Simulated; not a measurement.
Nudged elastic band, with input and output: HfNH4F3

- system: HfNH4F3
- method: RKS PBE-D4/def2-SVP

It belongs to a series of runs on one base structure; here: band between the two ends. Figures and captions count atoms from 1; the log counts them from 0 in places.

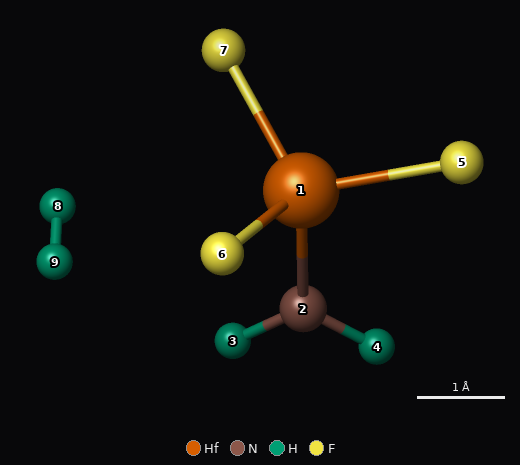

*The starting structure (ball-and-stick view, seen at a tilt; atoms are numbered from 1 in the order of the input). Sticks mark near contacts.*

Bond lengths as drawn: F–Hf 1.92 to 1.93 Å, Hf–N 2.03 Å, H–H 0.77 Å and H–N 1.03 Å.

Input file
```yaml
crystal:
  periodic: [false, false, false]
  atoms:
    - { symbol: Hf, position_ang: [0.170231, 0.013161, 0.191625] }
    - { symbol: "N", position_ang: [0.295564, -0.024607, 2.218378] }
    - { symbol: H, position_ang: [-0.484638, -0.069686, 2.882755] }
    - { symbol: H, position_ang: [1.172285, 0.006169, 2.751769] }
    - { symbol: F, position_ang: [1.991478, -0.014048, -0.413343] }
    - { symbol: F, position_ang: [-0.713568, 1.627377, -0.392295] }
    - { symbol: F, position_ang: [-0.812469, -1.523439, -0.44331] }
    - { symbol: H, position_ang: [-2.606782, -0.381888, 1.128773] }
    - { symbol: H, position_ang: [-2.608602, 0.378461, 1.250548] }
basis:
  gaussian: { orbitals: def2-SVP }
hamiltonian:
  xc: pbe
  dispersion: d4
neb:
  order_check: false
  images: 5
  f_tol: 0.03
  max_iterations: 60
  final_atoms:
    - { symbol: Hf, position_ang: [-0.40784615, 0.18786449, -0.09065997] }
    - { symbol: "N", position_ang: [-0.32320432, -0.26425239, 2.32062416] }
    - { symbol: H, position_ang: [-0.37079571, -1.26974824, 2.54000051] }
    - { symbol: H, position_ang: [0.53297627, 0.09827559, 2.76426465] }
    - { symbol: F, position_ang: [1.28965115, 1.01251315, 0.33681119] }
    - { symbol: F, position_ang: [-0.66379306, 0.66941953, -1.93578461] }
    - { symbol: F, position_ang: [-0.64517581, -1.732305, -0.11015709] }
    - { symbol: H, position_ang: [-1.89174937, 1.128994, 0.54617985] }
    - { symbol: H, position_ang: [-1.116564, 0.18073888, 2.80362131] }
  initial_path:
    images:
      - { positions_ang: [[0.170231, 0.013161, 0.191625], [0.295564, -0.024607, 2.218378], [-0.484638, -0.069686, 2.882755], [1.172285, 0.006169, 2.751769], [1.991478, -0.014048, -0.413343], [-0.713568, 1.627377, -0.392295], [-0.812469, -1.523439, -0.44331], [-2.606782, -0.381888, 1.128773], [-2.608602, 0.378461, 1.250548]] }
      - { positions_ang: [[0.10663789, 0.00578777, 0.12516084], [0.20721686, -0.01946749, 2.32949301], [-0.60364147, -0.13332529, 2.95490629], [1.08947004, 0.08482327, 2.85585475], [1.93850148, -0.02642739, -0.51028812], [-0.7854746, 1.62742062, -0.47783641], [-0.87580092, -1.54998042, -0.51145638], [-2.41993732, -0.24002929, 0.98941269], [-2.25347296, 0.26269821, 1.41965335]] }
      - { positions_ang: [[0.04304478, -0.00158546, 0.05869667], [0.11886971, -0.01432797, 2.44060802], [-0.72264495, -0.19696459, 3.02705757], [1.00665507, 0.16347754, 2.95994049], [1.88552496, -0.03880677, -0.60723324], [-0.8573812, 1.62746424, -0.56337783], [-0.93913283, -1.57652184, -0.57960275], [-2.23309263, -0.09817058, 0.85005237], [-1.89834391, 0.14693542, 1.5887587]] }
      - { positions_ang: [[-0.02054833, -0.00895869, -0.00776749], [0.03052257, -0.00918846, 2.55172303], [-0.84164842, -0.26060388, 3.09920886], [0.92384011, 0.24213181, 3.06402624], [1.83254844, -0.05118616, -0.70417837], [-0.9292878, 1.62750786, -0.64891924], [-1.00246475, -1.60306326, -0.64774913], [-2.04624795, 0.04368814, 0.71069206], [-1.54321487, 0.03117264, 1.75786405]] }
      - { positions_ang: [[-0.1496476, 0.05664904, -0.03539832], [-0.08738639, -0.09420977, 2.47469007], [-0.68469752, -0.59698533, 2.91280608], [0.79355216, 0.19417974, 2.96410571], [1.65158268, 0.30338028, -0.35718185], [-0.84078955, 1.30814508, -1.07787437], [-0.88336844, -1.64614384, -0.46855178], [-1.99474842, 0.40545676, 0.65585465], [-1.40099791, 0.08102805, 2.1064498]] }
      - { positions_ang: [[-0.27874688, 0.12225677, -0.06302914], [-0.20529536, -0.17923108, 2.39765711], [-0.52774661, -0.93336679, 2.72640329], [0.66326422, 0.14622766, 2.86418518], [1.47061691, 0.65794671, -0.01018533], [-0.75229131, 0.9887823, -1.50682949], [-0.76427212, -1.68922442, -0.28935443], [-1.9432489, 0.76722538, 0.60101725], [-1.25878095, 0.13088346, 2.45503556]] }
      - { positions_ang: [[-0.40784615, 0.18786449, -0.09065997], [-0.32320432, -0.26425239, 2.32062416], [-0.37079571, -1.26974824, 2.54000051], [0.53297627, 0.09827559, 2.76426465], [1.28965115, 1.01251315, 0.33681119], [-0.66379306, 0.66941953, -1.93578461], [-0.64517581, -1.732305, -0.11015709], [-1.89174937, 1.128994, 0.54617985], [-1.116564, 0.18073888, 2.80362131]] }
```

Hardware: 2 threads of Arm Neoverse V1, 24 GiB of memory available, shared host.

Run as:
```bash
dft run input.yaml --threads 2 --pin off --max-ram 3072MiB --backend cpu --events-out ev --progress --plain --runs-dir out
```

The program's output
```
Engine: dft, aarch64-unknown-linux-gnu
Functional definition: PBE
  parameter kappa = 0.804
  parameter beta = 0.06672455060314922
  exchange = pbe_x(kappa = kappa, mu = beta*pi^2/3)
  correlation = pbe_c(beta = beta)
1162 factors; their error is unknown
mean field evaluation 1: about -10989.5663 eV, gradient 8.7e1 eV
mean field evaluation 2: about -10890.9914 eV, gradient 2.3e2 eV
mean field evaluation 4: about -11003.0611 eV, gradient 1.4e1 eV
mean field evaluation 8: about -11003.4406 eV, gradient 2.0e-1 eV
mean field evaluation 16: about -11003.3505 eV, gradient 2.4e-3 eV
mean field -11003.35049043 eV, -404.3656721845 hartree, gradient 2.7e-5 eV, S^2 0.000000; 0 other end points of the search recorded, 0 dependent functions left out
the calculation of the forces begins
reference -11003.35056549 eV, -404.3656749427 hartree; 25, 25 occupied and 83, 83 virtual orbitals, 1162 factors
1162 factors; their error is unknown
mean field evaluation 32: about -11003.5060 eV, gradient 5.6e-3 eV
mean field -11003.50600659 eV, -404.3713872979 hartree, gradient 5.4e-5 eV, S^2 0.000000; 0 other end points of the search recorded, 0 dependent functions left out
[... from here on the field's lines of each further geometry are left out, up to the last ...]
NEB iter   1: max|band force component| = 8.726e0 eV/Å  barrier→ = 4.3064 eV  barrier← = 4.4639 eV  Δτ_max = 0.2000 Å  (204 SCF iters)
NEB iter   2: max|band force component| = 3.449e0 eV/Å  barrier→ = 2.2724 eV  barrier← = 2.4300 eV  Δτ_max = 0.2000 Å  (173 SCF iters)
NEB iter   3: max|band force component| = 2.515e0 eV/Å  barrier→ = 1.4514 eV  barrier← = 1.6089 eV  Δτ_max = 0.2000 Å  (171 SCF iters)
NEB iter   4: max|band force component| = 1.127e0 eV/Å  barrier→ = 0.9833 eV  barrier← = 1.1408 eV  Δτ_max = 0.2000 Å  (173 SCF iters)
NEB iter   5: max|band force component| = 6.676e-1 eV/Å  barrier→ = 0.8560 eV  barrier← = 1.0136 eV  Δτ_max = 0.1999 Å  (171 SCF iters)
NEB iter   6: max|band force component| = 8.848e-1 eV/Å  barrier→ = 0.7594 eV  barrier← = 0.9170 eV  Δτ_max = 0.0989 Å  (167 SCF iters)
NEB iter   7: max|band force component| = 9.445e-1 eV/Å  barrier→ = 0.6484 eV  barrier← = 0.8060 eV  Δτ_max = 0.0502 Å  (151 SCF iters)
NEB iter   8: max|band force component| = 5.627e-1 eV/Å  barrier→ = 0.5691 eV  barrier← = 0.7266 eV  Δτ_max = 0.0502 Å  (146 SCF iters)
NEB iter   9: max|band force component| = 7.609e-1 eV/Å  barrier→ = 0.5203 eV  barrier← = 0.6778 eV  CI = image 4  Δτ_max = 0.1005 Å  (146 SCF iters)
NEB iter  10: max|band force component| = 7.918e-1 eV/Å  barrier→ = 0.6954 eV  barrier← = 0.8529 eV  CI = image 4  Δτ_max = 0.2000 Å  (151 SCF iters)
NEB iter  11: max|band force component| = 1.205e0 eV/Å  barrier→ = 0.9716 eV  barrier← = 1.1292 eV  CI = image 4  Δτ_max = 0.0988 Å  (157 SCF iters)
NEB iter  12: max|band force component| = 6.003e-1 eV/Å  barrier→ = 0.8662 eV  barrier← = 1.0238 eV  CI = image 4  Δτ_max = 0.0627 Å  (147 SCF iters)
NEB iter  13: max|band force component| = 2.180e-1 eV/Å  barrier→ = 0.8462 eV  barrier← = 1.0038 eV  CI = image 4  Δτ_max = 0.0284 Å  (147 SCF iters)
NEB iter  14: max|band force component| = 1.511e-1 eV/Å  barrier→ = 0.8452 eV  barrier← = 1.0028 eV  CI = image 4  Δτ_max = 0.0585 Å  (148 SCF iters)
NEB iter  15: max|band force component| = 1.874e-1 eV/Å  barrier→ = 0.8441 eV  barrier← = 1.0016 eV  CI = image 4  Δτ_max = 0.0289 Å  (146 SCF iters)
NEB iter  16: max|band force component| = 3.562e-2 eV/Å  barrier→ = 0.8431 eV  barrier← = 1.0007 eV  CI = image 4  Δτ_max = 0.0344 Å  (147 SCF iters)
NEB iter  17: max|band force component| = 6.493e-2 eV/Å  barrier→ = 0.8421 eV  barrier← = 0.9997 eV  CI = image 4  Δτ_max = 0.0172 Å  (146 SCF iters)
NEB iter  18: max|band force component| = 6.684e-2 eV/Å  barrier→ = 0.8416 eV  barrier← = 0.9992 eV  CI = image 4  Δτ_max = 0.0086 Å  (149 SCF iters)
NEB iter  19: max|band force component| = 3.419e-2 eV/Å  barrier→ = 0.8413 eV  barrier← = 0.9989 eV  CI = image 4  Δτ_max = 0.0172 Å  (152 SCF iters)
NEB iter  20: max|band force component| = 3.273e-2 eV/Å  barrier→ = 0.8407 eV  barrier← = 0.9983 eV  CI = image 4  Δτ_max = 0.0345 Å  (147 SCF iters)
NEB iter  21: max|band force component| = 3.853e-2 eV/Å  barrier→ = 0.8395 eV  barrier← = 0.9971 eV  CI = image 4  Δτ_max = 0.0172 Å  (146 SCF iters)
NEB iter  22: max|band force component| = 2.071e-2 eV/Å  barrier→ = 0.8389 eV  barrier← = 0.9964 eV  CI = image 4  Δτ_max = 0.0172 Å  (148 SCF iters)
NEB iter  23: max|band force component| = 3.630e-2 eV/Å  barrier→ = 0.8383 eV  barrier← = 0.9958 eV  CI = image 4  Δτ_max = 0.0345 Å  (29 SCF iters)
NEB iter  24: max|band force component| = 2.730e-2 eV/Å  barrier→ = 0.8374 eV  barrier← = 0.9950 eV  CI = image 4  Δτ_max = 0.0244 Å  (147 SCF iters)
NEB iter  25: max|band force component| = 5.965e-2 eV/Å  barrier→ = 0.8366 eV  barrier← = 0.9942 eV  CI = image 4  Δτ_max = 0.0345 Å  (29 SCF iters)
NEB iter  26: max|band force component| = 3.845e-2 eV/Å  barrier→ = 0.8359 eV  barrier← = 0.9934 eV  CI = image 4  Δτ_max = 0.0345 Å  (145 SCF iters)
NEB iter  27: max|band force component| = 4.547e-2 eV/Å  barrier→ = 0.8351 eV  barrier← = 0.9927 eV  CI = image 4  Δτ_max = 0.0173 Å  (148 SCF iters)
NEB iter  28: max|band force component| = 4.219e-2 eV/Å  barrier→ = 0.8347 eV  barrier← = 0.9922 eV  CI = image 4  Δτ_max = 0.0173 Å  (149 SCF iters)
NEB iter  29: max|band force component| = 3.154e-2 eV/Å  barrier→ = 0.8341 eV  barrier← = 0.9917 eV  CI = image 4  Δτ_max = 0.0173 Å  (148 SCF iters)
NEB iter  30: max|band force component| = 3.320e-2 eV/Å  barrier→ = 0.8336 eV  barrier← = 0.9912 eV  CI = image 4  Δτ_max = 0.0173 Å  (149 SCF iters)
NEB iter  31: max|band force component| = 3.200e-2 eV/Å  barrier→ = 0.8332 eV  barrier← = 0.9907 eV  CI = image 4  Δτ_max = 0.0346 Å  (149 SCF iters)
the calculation of the forces begins
reference -11003.31476158 eV, -404.3643591736 hartree; 25, 25 occupied and 83, 83 virtual orbitals, 1162 factors
1162 factors; their error is unknown
mean field evaluation 1312: about -11002.5172 eV, gradient 3.5e-1 eV
mean field -11002.51737663 eV, -404.3350558170 hartree, gradient 7.5e-6 eV, S^2 0.000000; 1 other end points of the search recorded, 0 dependent functions left out
the calculation of the forces begins
reference -11002.51745326 eV, -404.3350586333 hartree; 25, 25 occupied and 83, 83 virtual orbitals, 1162 factors
NEB iter  32: max|band force component| = 2.706e-2 eV/Å  barrier→ = 0.8324 eV  barrier← = 0.9899 eV  CI = image 4  Δτ_max = 0.0000 Å  (394 SCF iters)
```

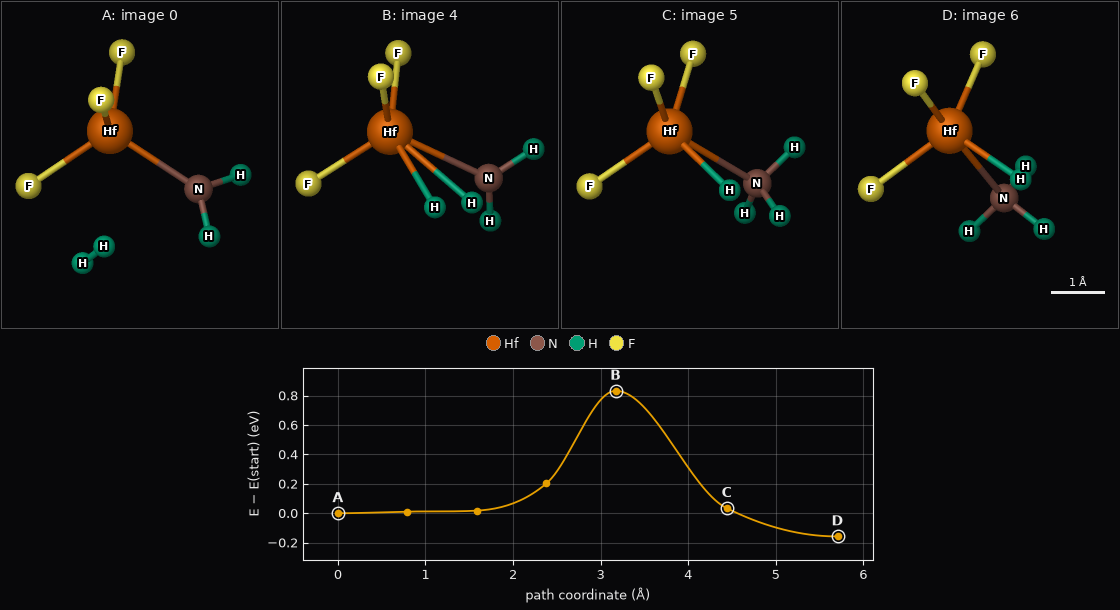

*Images of the last band (counted from 0; ball-and-stick, seen at a tilt) above the energy along the path; the line is a cubic interpolation that uses the forces.*

The highest image is number 4, 0.832 eV above the start and 0.990 eV above the end (the climbing image); the end lies 0.158 eV below the start. The path is 5.71 Å long. The band converged in 32 iterations.

```
Total energy: -11002.65542027 eV, -404.3401288271 hartree
Atom 0 at    -0.285239    -0.071011     0.077933 Å, force     0.000836     0.008338    -0.003378 eV/Å
Atom 1 at    -0.152546    -0.074068     2.271536 Å, force    -0.013621    -0.009197    -0.011928 eV/Å
Atom 2 at    -0.281841    -0.923450     2.836820 Å, force     0.011723     0.000004     0.002412 eV/Å
Atom 3 at     0.446965     0.579420     2.792926 Å, force    -0.008191     0.005581     0.000304 eV/Å
Atom 4 at     1.630939     0.044295    -0.111947 Å, force     0.002863    -0.008260    -0.003775 eV/Å
Atom 5 at    -0.679299     1.479773    -0.986406 Å, force     0.002016    -0.000649     0.006481 eV/Å
Atom 6 at    -0.818180    -1.762113    -0.651519 Å, force     0.002049    -0.000907     0.000273 eV/Å
Atom 7 at    -2.078740     0.420485     1.083407 Å, force     0.003457    -0.005370     0.001015 eV/Å
Atom 8 at    -1.378560     0.318170     1.862149 Å, force    -0.001132     0.010461     0.008596 eV/Å
Dipole moment:     0.008324    -0.104906     0.790566 e Å
this run last wrote the band of iteration 32 to [file]; this run last wrote the band within `neb.f_tol` of iteration 24 to [file]
```

The last band as extended XYZ (Å, eV, eV/Å)
```
9
Properties=species:S:1:pos:R:3:forces:R:3 image=0 energy=-11003.48773
Hf    0.1702    0.0132    0.1916    0.0006   0.0053  -0.0012
N     0.2956   -0.0246    2.2184   -0.0006  -0.0001  -0.0044
H    -0.4846   -0.0697    2.8828    0.0003   0.0007   0.0040
H     1.1723    0.0062    2.7518   -0.0002  -0.0023   0.0023
F     1.9915   -0.0140   -0.4133    0.0009  -0.0010  -0.0005
F    -0.7136    1.6274   -0.3923   -0.0011  -0.0024  -0.0004
F    -0.8125   -1.5234   -0.4433    0.0007  -0.0002   0.0002
H    -2.6068   -0.3819    1.1288   -0.0014   0.0156   0.0038
H    -2.6086    0.3785    1.2505    0.0008  -0.0158  -0.0038
9
Properties=species:S:1:pos:R:3:forces:R:3 image=1 energy=-11003.47666
Hf    0.1480   -0.0347    0.2024    0.0033   0.0023   0.0007
N     0.3105   -0.0538    2.2269    0.0008  -0.0004   0.0005
H    -0.2951   -0.5567    2.8855   -0.0033   0.0052   0.0012
H     1.0258    0.4454    2.7685    0.0080  -0.0044  -0.0010
F     1.9463   -0.0831   -0.4710    0.0005   0.0002   0.0002
F    -0.5658    1.6583   -0.3895    0.0002   0.0003   0.0013
F    -0.8930   -1.5509   -0.3804   -0.0027   0.0020   0.0008
H    -2.7340   -0.2099    0.9507   -0.0007  -0.0081   0.0004
H    -2.5393    0.3970    1.3818   -0.0061   0.0030  -0.0040
9
Properties=species:S:1:pos:R:3:forces:R:3 image=2 energy=-11003.46993
Hf    0.0847   -0.0716    0.1811    0.0172   0.0016   0.0065
N     0.2248   -0.0921    2.2125    0.0035   0.0008   0.0009
H    -0.1041   -0.8450    2.8288    0.0177   0.0010  -0.0010
H     0.6773    0.6210    2.7964    0.0039   0.0059  -0.0037
F     1.8819   -0.1581   -0.4934    0.0049  -0.0120  -0.0084
F    -0.5383    1.6446   -0.4414    0.0083   0.0087   0.0160
F    -0.8764   -1.6335   -0.4107   -0.0078   0.0038   0.0063
H    -2.7120    0.2477    0.9482   -0.0235  -0.0065  -0.0066
H    -2.2345    0.2986    1.5534   -0.0241  -0.0032  -0.0100
9
Properties=species:S:1:pos:R:3:forces:R:3 image=3 energy=-11003.28518
Hf   -0.0845   -0.0952    0.1676    0.1439  -0.0270   0.0542
N     0.0946   -0.1471    2.2206    0.1606  -0.0348  -0.0197
H    -0.2669   -0.8892    2.8330    0.0101   0.0274  -0.0041
H     0.6159    0.5152    2.8056    0.0594   0.0113   0.0088
F     1.7565   -0.0706   -0.3530    0.0944  -0.0650  -0.1531
F    -0.6650    1.5274   -0.7122    0.0141   0.0343   0.1890
F    -0.9033   -1.7010   -0.5138    0.0011   0.0233   0.0972
H    -2.3430    0.4676    1.0776   -0.1845  -0.0077  -0.0223
H    -1.8007    0.4044    1.6494   -0.2992   0.0381  -0.1500
9
Properties=species:S:1:pos:R:3:forces:R:3 image=4 energy=-11002.65534
Hf   -0.2852   -0.0710    0.0779    0.0008   0.0083  -0.0034
N    -0.1525   -0.0741    2.2715   -0.0136  -0.0092  -0.0119
H    -0.2818   -0.9234    2.8368    0.0117   0.0000   0.0024
H     0.4470    0.5794    2.7929   -0.0082   0.0056   0.0003
F     1.6309    0.0443   -0.1119    0.0029  -0.0083  -0.0038
F    -0.6793    1.4798   -0.9864    0.0020  -0.0006   0.0065
F    -0.8182   -1.7621   -0.6515    0.0020  -0.0009   0.0003
H    -2.0787    0.4205    1.0834    0.0035  -0.0054   0.0010
H    -1.3786    0.3182    1.8621   -0.0011   0.0105   0.0086
9
Properties=species:S:1:pos:R:3:forces:R:3 image=5 energy=-11003.45295
Hf   -0.4092    0.0158   -0.0792   -0.0293   0.0208  -0.0511
N    -0.2776   -0.1636    2.3155   -0.0371  -0.0265   0.0277
H    -0.1558   -1.0643    2.7998    0.0404  -0.0497  -0.0273
H     0.4156    0.4883    2.7128   -0.0048  -0.0426  -0.0278
F     1.4701    0.3985    0.2471   -0.0509   0.0964   0.0949
F    -0.6612    1.1837   -1.5808    0.0074  -0.0663  -0.1546
F    -0.8170   -1.8148   -0.5115   -0.0142   0.0003   0.0261
H    -1.9441    0.7688    0.7345    0.0445   0.1024  -0.0740
H    -1.2173    0.1990    2.5368    0.0440  -0.0348   0.1860
9
Properties=species:S:1:pos:R:3:forces:R:3 image=6 energy=-11003.64529
Hf   -0.4078    0.1879   -0.0907    0.0123  -0.0065  -0.0017
N    -0.3232   -0.2643    2.3206   -0.0074   0.0046  -0.0067
H    -0.3708   -1.2697    2.5400    0.0027  -0.0055   0.0005
H     0.5330    0.0983    2.7643    0.0061   0.0013   0.0012
F     1.2897    1.0125    0.3368   -0.0143  -0.0109  -0.0014
F    -0.6638    0.6694   -1.9358   -0.0027   0.0007   0.0065
F    -0.6452   -1.7323   -0.1102    0.0048   0.0148   0.0030
H    -1.8917    1.1290    0.5462    0.0006   0.0014  -0.0034
H    -1.1166    0.1807    2.8036   -0.0022   0.0001   0.0020
```

Results in brief

| quantity | value |
| --- | --- |
| outcome | converged |
| highest image above the start | 0.832 eV |
| highest image above the end | 0.990 eV |
| wall time | 6.5 min (CPU time 13 min) |
| peak memory | 0.21 GiB |

Whether the highest image is a saddle point, and of what order, was not checked.
